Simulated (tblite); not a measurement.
**C2H4BFS (SMILES C=C(F)BS), step by step**

Aim: a single-point energy (IPEA1-xTB), then a single-point energy (IPEA1-xTB), then the energy (IPEA1-xTB), then a single-point energy (IPEA1-xTB), then the energy (IPEA1-xTB), then a single-point energy (IPEA1-xTB), then the energy (IPEA1-xTB) of C2H4BFS. The setting varied is the dielectric constant. 

The results are computed with tblite 0.8.0.

2 further runs of the same task are left out: 2 set aside as unsound or not needed.

## 1. The structure to begin with

The species is C2H4BFS (9 atoms), meant as a singlet with charge 0. SMILES: `C=C(F)BS`. The coordinates come from a GFN2-xTB relaxation. This is one conformer, not always the lowest.

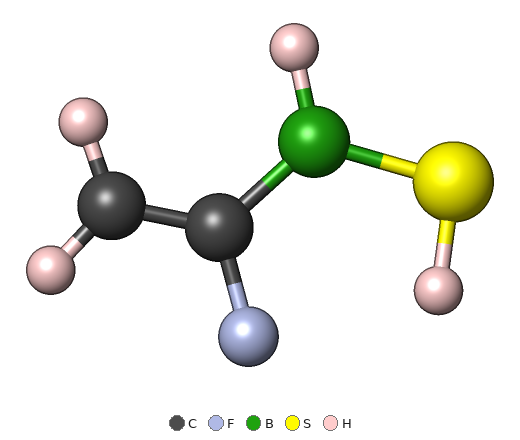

Viewed from a chosen angle; carbon dark grey, fluorine light blue, boron green, sulfur yellow, hydrogen pink.

## 2. A single-point energy at IPEA1-xTB (ddCPCM ε = 1.5) (run 1)

Input file molecule.xyz:

```xyz
9
start geometry
C      0.605820     0.208450     1.498000
C      0.071730    -0.241080     0.364500
F     -0.259960    -1.571060     0.333130
B     -0.202160     0.589770    -0.918990
S     -0.901820    -0.136500    -2.358220
H      0.889420     1.239710     1.588510
H      0.770810    -0.435810     2.344750
H      0.053140     1.728160    -0.947900
H     -1.026980    -1.381650    -1.903770
```

Input file job.py:

```python
# IPEA1-xTB single point
import json
import numpy as np
from tblite.interface import Calculator
from tblite.interface import symbols_to_numbers

symbols = list(map(str, np.loadtxt("molecule.xyz", skiprows=2, usecols=0, dtype=str, ndmin=1)))
numbers = np.array(symbols_to_numbers(symbols))
positions = np.loadtxt("molecule.xyz", skiprows=2, usecols=(1, 2, 3), ndmin=2) / 0.5291772

calc = Calculator("IPEA1-xTB", numbers, positions, charge=0, uhf=0)
calc.add("ddX-solvation", 1.5, "cpcm")
res = calc.singlepoint()

print(f"Energy: {res.get('energy') * 27.211386:.8f} eV")
eps = np.atleast_2d(res.get("orbital-energies")) * 27.211386
occ = np.atleast_2d(res.get("orbital-occupations"))
filled = occ.sum(axis=0) if eps.shape[0] == 1 else occ[0]
homo = np.nonzero(filled > 0.5)[0].max()
print(f"HOMO {eps[0, homo]:.4f} eV")
if homo + 1 < eps.shape[1]:
    print(f"LUMO {eps[0, homo + 1]:.4f} eV, gap {eps[0, homo + 1] - eps[0, homo]:.4f} eV")
mu = res.get("dipole") * 2.541746
print(f"|mu|: {np.linalg.norm(mu):.4f} D, components " + " ".join(f"{c:.4f}" for c in mu))
q = res.get("charges")
print("Charges:", " ".join(f"{s}{i + 1}={c:+.4f}" for i, (s, c) in enumerate(zip(symbols, q))))
out = {k: np.asarray(res.get(k)).tolist() for k in ("energy", "gradient", "charges", "dipole", "orbital-energies", "orbital-occupations")}
out.update(symbols=symbols, positions=(positions * 0.529177210903).tolist())
json.dump(out, open("results.json", "w"))
```

On the command line:

```
$ python job.py
```

The program printed:

```text
------------------------------------------------------------
  cycle        total energy    energy error   density error
------------------------------------------------------------
      1     -17.73718451283  -1.7952341E+01   4.9162417E-01
      2     -17.77053828589  -3.3353773E-02   3.1051702E-01
      3     -17.59857912222   1.7195916E-01   2.3638174E-01
      4     -17.77989806699  -1.8131894E-01   7.6992487E-02
      5     -17.80669327333  -2.6795206E-02   5.8063810E-03
      6     -17.80680945840  -1.1618507E-04   2.9630395E-03
      7     -17.80683554468  -2.6086282E-05   6.5916151E-04
      8     -17.80683613501  -5.9033325E-07   2.3563174E-04
      9     -17.80683616892  -3.3912567E-08   2.8822554E-05
     10     -17.80683617024  -1.3150334E-09   1.1042829E-05
------------------------------------------------------------

 total:                                   0.359 sec
Energy: -484.54869247 eV
HOMO -12.2564 eV
LUMO -8.0030 eV, gap 4.2535 eV
|mu|: 1.5901 D, components 0.6552 0.5727 1.3309
Charges: C1=-0.0212 C2=+0.0832 F3=-0.1831 B4=-0.0479 S5=-0.0879 H6=+0.0619 H7=+0.0657 H8=-0.0090 H9=+0.1383
```

Wall time 0.71 s (1 thread of Intel Xeon at 2.50GHz (Skylake/Cascade Lake), shared host).

## 3. The energy at IPEA1-xTB (ddCPCM ε = 2) (run 2)

molecule.xyz is that of step 2.

Input file script.py:

```python
# IPEA1-xTB single point
import json
import numpy as np
from tblite.interface import Calculator
from tblite.interface import symbols_to_numbers

symbols = list(map(str, np.loadtxt("molecule.xyz", skiprows=2, usecols=0, dtype=str, ndmin=1)))
numbers = np.array(symbols_to_numbers(symbols))
positions = np.loadtxt("molecule.xyz", skiprows=2, usecols=(1, 2, 3), ndmin=2) / 0.5291772

calc = Calculator("IPEA1-xTB", numbers, positions, charge=0, uhf=0)
calc.add("ddX-solvation", 2, "cpcm")
wfn = calc.singlepoint()

print(f"Total energy: {wfn.get('energy') * 2625.4996:.8f} kJ/mol")
eps = np.atleast_2d(wfn.get("orbital-energies")) * 27.211386
occ = np.atleast_2d(wfn.get("orbital-occupations"))
filled = occ.sum(axis=0) if eps.shape[0] == 1 else occ[0]
homo = np.nonzero(filled > 0.5)[0].max()
print("  MO   occupation   energy/eV")
for i in range(max(0, homo - 4), min(eps.shape[1], homo + 5)):
    print(f"{i + 1:4d} {filled[i]:10.4f} {eps[0, i]:12.4f}")
mu = wfn.get("dipole") * 2.541746
print(f"dipole: {np.linalg.norm(mu):.4f} D, components " + " ".join(f"{c:.4f}" for c in mu))
q = wfn.get("charges")
print("Charges:", " ".join(f"{s}{i + 1}={c:+.4f}" for i, (s, c) in enumerate(zip(symbols, q))))
out = {k: np.asarray(wfn.get(k)).tolist() for k in ("energy", "gradient", "charges", "dipole", "orbital-energies", "orbital-occupations")}
out.update(symbols=symbols, positions=(positions * 0.529177210903).tolist())
json.dump(out, open("results.json", "w"))
```

On the command line:

```
$ python script.py
```

The program printed:

```text
------------------------------------------------------------
  cycle        total energy    energy error   density error
------------------------------------------------------------
      1     -17.73829801542  -1.7953454E+01   4.9162417E-01
      2     -17.77144426416  -3.3146249E-02   3.1010843E-01
      3     -17.60092034182   1.7052392E-01   2.3643637E-01
      4     -17.78231748468  -1.8139714E-01   7.4426047E-02
      5     -17.80706302435  -2.4745540E-02   5.6626023E-03
      6     -17.80717245845  -1.0943410E-04   2.9798670E-03
      7     -17.80719808961  -2.5631153E-05   6.3582513E-04
      8     -17.80719864903  -5.5942844E-07   2.2085957E-04
      9     -17.80719868341  -3.4377091E-08   2.6103204E-05
     10     -17.80719868479  -1.3806662E-09   1.0181593E-05
------------------------------------------------------------

 total:                                   0.341 sec
Total energy: -46752.79302404 kJ/mol
  MO   occupation   energy/eV
  10     2.0000     -14.7240
  11     2.0000     -14.1767
  12     2.0000     -13.2832
  13     2.0000     -13.2177
  14     2.0000     -12.2554
  15     0.0000      -8.0011
  16     0.0000      -6.0417
  17     0.0000      -5.2189
  18     0.0000      -4.3731
dipole: 1.6350 D, components 0.6727 0.5816 1.3720
Charges: C1=-0.0200 C2=+0.0824 F3=-0.1857 B4=-0.0488 S5=-0.0897 H6=+0.0644 H7=+0.0673 H8=-0.0097 H9=+0.1399
```

Run time: 0.76 s. Hardware: 1 thread of Intel Xeon at 2.50GHz (Skylake/Cascade Lake), shared host.

Runs 3 to 5 aren't shown in full; the table further down has their settings and results.

## 4. The energy at IPEA1-xTB (ddCPCM ε = 40) (run 6)

Input file input.xyz:

```xyz
9
start geometry
C      0.605820     0.208450     1.498000
C      0.071730    -0.241080     0.364500
F     -0.259960    -1.571060     0.333130
B     -0.202160     0.589770    -0.918990
S     -0.901820    -0.136500    -2.358220
H      0.889420     1.239710     1.588510
H      0.770810    -0.435810     2.344750
H      0.053140     1.728160    -0.947900
H     -1.026980    -1.381650    -1.903770
```

Input file run.py:

```python
# IPEA1-xTB single point
import json
import numpy as np
from tblite.interface import Calculator
from tblite.interface import symbols_to_numbers

symbols = list(map(str, np.loadtxt("input.xyz", skiprows=2, usecols=0, dtype=str, ndmin=1)))
numbers = np.array(symbols_to_numbers(symbols))
positions = np.loadtxt("input.xyz", skiprows=2, usecols=(1, 2, 3), ndmin=2) / 0.5291772

xtb = Calculator("IPEA1-xTB", numbers, positions, charge=0, uhf=0)
xtb.add("ddX-solvation", 40, "cpcm")
wfn = xtb.singlepoint()

print(f"Total energy: {wfn.get('energy'):.8f} Eh")
eps = np.atleast_2d(wfn.get("orbital-energies")) * 27.211386
occ = np.atleast_2d(wfn.get("orbital-occupations"))
filled = occ.sum(axis=0) if eps.shape[0] == 1 else occ[0]
homo = np.nonzero(filled > 0.5)[0].max()
print(f"HOMO {eps[0, homo]:.4f} eV")
if homo + 1 < eps.shape[1]:
    print(f"LUMO {eps[0, homo + 1]:.4f} eV, gap {eps[0, homo + 1] - eps[0, homo]:.4f} eV")
mu = wfn.get("dipole") * 2.541746
print(f"Dipole moment: {np.linalg.norm(mu):.4f} D, components " + " ".join(f"{c:.4f}" for c in mu))
q = wfn.get("charges")
print("Charges:", " ".join(f"{s}{i + 1}={c:+.4f}" for i, (s, c) in enumerate(zip(symbols, q))))
out = {k: np.asarray(wfn.get(k)).tolist() for k in ("energy", "gradient", "charges", "dipole", "orbital-energies", "orbital-occupations")}
out.update(symbols=symbols, positions=(positions * 0.529177210903).tolist())
json.dump(out, open("results.json", "w"))
```

On the command line:

```
$ python run.py
```

The program printed:

```text
------------------------------------------------------------
  cycle        total energy    energy error   density error
------------------------------------------------------------
      1     -17.74147149778  -1.7956628E+01   4.9162417E-01
      2     -17.77404714051  -3.2575643E-02   3.0902707E-01
      3     -17.60804074193   1.6600640E-01   2.3621378E-01
      4     -17.78843077774  -1.8039004E-01   6.7532358E-02
      5     -17.80823201424  -1.9801237E-02   5.2710036E-03
      6     -17.80832364686  -9.1632620E-05   3.0408464E-03
      7     -17.80834723961  -2.3592751E-05   5.8659866E-04
      8     -17.80834775032  -5.1071265E-07   1.9950290E-04
      9     -17.80834780288  -5.2557443E-08   2.3301448E-05
     10     -17.80834780459  -1.7075834E-09   5.8622791E-06
------------------------------------------------------------

 total:                                   0.343 sec
Total energy: -17.80834780 Eh
HOMO -12.2537 eV
LUMO -7.9971 eV, gap 4.2566 eV
Dipole moment: 1.7975 D, components 0.7361 0.6150 1.5202
Charges: C1=-0.0159 C2=+0.0801 F3=-0.1940 B4=-0.0518 S5=-0.0962 H6=+0.0727 H7=+0.0727 H8=-0.0121 H9=+0.1445
```

Run time: 0.72 s. Hardware: 1 thread of Intel Xeon at 2.50GHz (Skylake/Cascade Lake), shared host.

## 5. The energy at IPEA1-xTB (ddCPCM ε = 80) (run 7)

molecule.xyz, as its differences from that of step 3:

```diff
@@ -1,3 +1,3 @@
 9
-start geometry
+
 C      0.605820     0.208450     1.498000
```

Input file xtb_job.py:

```python
import json
import numpy as np
from tblite.interface import Calculator
from tblite.interface import symbols_to_numbers

symbols = list(map(str, np.loadtxt("molecule.xyz", skiprows=2, usecols=0, dtype=str, ndmin=1)))
numbers = np.array(symbols_to_numbers(symbols))
positions = np.loadtxt("molecule.xyz", skiprows=2, usecols=(1, 2, 3), ndmin=2) / 0.52917721

calc = Calculator("IPEA1-xTB", numbers, positions, charge=0, uhf=0)
calc.add("ddX-solvation", 80, "cpcm")
wfn = calc.singlepoint()

print(f"Energy: {wfn.get('energy') * 27.211386:.8f} eV")
eps = np.atleast_2d(wfn.get("orbital-energies")) * 27.211386
occ = np.atleast_2d(wfn.get("orbital-occupations"))
filled = occ.sum(axis=0) if eps.shape[0] == 1 else occ[0]
homo = np.nonzero(filled > 0.5)[0].max()
print("  MO   occupation   energy/eV")
for i in range(max(0, homo - 4), min(eps.shape[1], homo + 5)):
    print(f"{i + 1:4d} {filled[i]:10.4f} {eps[0, i]:12.4f}")
mu = wfn.get("dipole") * 2.541746
print(f"|mu|: {np.linalg.norm(mu):.4f} D, components " + " ".join(f"{c:.4f}" for c in mu))
q = wfn.get("charges")
print("Charges:", " ".join(f"{s}{i + 1}={c:+.4f}" for i, (s, c) in enumerate(zip(symbols, q))))
out = {k: np.asarray(wfn.get(k)).tolist() for k in ("energy", "gradient", "charges", "dipole", "orbital-energies", "orbital-occupations")}
out.update(symbols=symbols, positions=(positions * 0.529177210903).tolist())
json.dump(out, open("results.json", "w"))
```

On the command line:

```
$ python xtb_job.py
```

The program printed:

```text
------------------------------------------------------------
  cycle        total energy    energy error   density error
------------------------------------------------------------
      1     -17.74155501224  -1.7956711E+01   4.9162417E-01
      2     -17.77411670208  -3.2561690E-02   3.0900024E-01
      3     -17.60823712229   1.6587958E-01   2.3619945E-01
      4     -17.78857740126  -1.8034028E-01   6.7361420E-02
      5     -17.80826546504  -1.9688064E-02   5.2613860E-03
      6     -17.80835664605  -9.1181010E-05   3.0434349E-03
      7     -17.80838017823  -2.3532183E-05   5.8603103E-04
      8     -17.80838068790  -5.0966521E-07   1.9959552E-04
      9     -17.80838074149  -5.3588924E-08   2.3217502E-05
     10     -17.80838074318  -1.6941080E-09   5.8119381E-06
------------------------------------------------------------

 total:                                   0.344 sec
Energy: -484.59072244 eV
  MO   occupation   energy/eV
  10     2.0000     -14.7410
  11     2.0000     -14.2088
  12     2.0000     -13.3019
  13     2.0000     -13.2232
  14     2.0000     -12.2536
  15     0.0000      -7.9970
  16     0.0000      -6.0016
  17     0.0000      -5.2352
  18     0.0000      -4.3708
|mu|: 1.8027 D, components 0.7381 0.6160 1.5249
Charges: C1=-0.0157 C2=+0.0800 F3=-0.1943 B4=-0.0519 S5=-0.0964 H6=+0.0729 H7=+0.0728 H8=-0.0122 H9=+0.1446
```

It took 0.69 s on 1 thread of Intel Xeon at 2.50GHz (Skylake/Cascade Lake), shared host.

## 6. The series

```tsv
run	level	dielectric constant	energy (Eh)	dipole moment (D)	HOMO energy (eV)	LUMO energy (eV)	wall time
1	IPEA1-xTB (ddCPCM ε = 1.5)	1.5	-17.806836	1.59	-12.26	-8.00	0.71 s
2	IPEA1-xTB (ddCPCM ε = 2)	2	-17.807199	1.64	-12.26	-8.00	0.76 s
3	IPEA1-xTB (ddCPCM ε = 4)	4	-17.807780	1.71	-12.25	-8.00	0.87 s
4	IPEA1-xTB (ddCPCM ε = 8)	8	-17.808090	1.76	-12.25	-8.00	0.75 s
5	IPEA1-xTB (ddCPCM ε = 20)	20	-17.808282	1.79	-12.25	-8.00	1.1 s
6	IPEA1-xTB (ddCPCM ε = 40)	40	-17.808348	1.80	-12.25	-8.00	0.72 s
7	IPEA1-xTB (ddCPCM ε = 80)	80	-17.808381	1.80	-12.25	-8.00	0.69 s
```

## 7. What came out

| quantity | value |
| --- | --- |
| run 7, IPEA1-xTB: total energy | -17.80838 Eh |
| run 7, IPEA1-xTB: dipole moment | 1.80 D |
| run 7, IPEA1-xTB: HOMO energy | -12.25 eV |
| run 7, IPEA1-xTB: LUMO energy | -8.00 eV |
| run 7, IPEA1-xTB: HOMO–LUMO gap | 4.26 eV |
| run 7, IPEA1-xTB: largest force on an atom | 1.153 eV/Å |

**Reading.** Over the runs the total energy spans 0.042 eV. All runs together took 5.6 s, the longest 1.1 s.
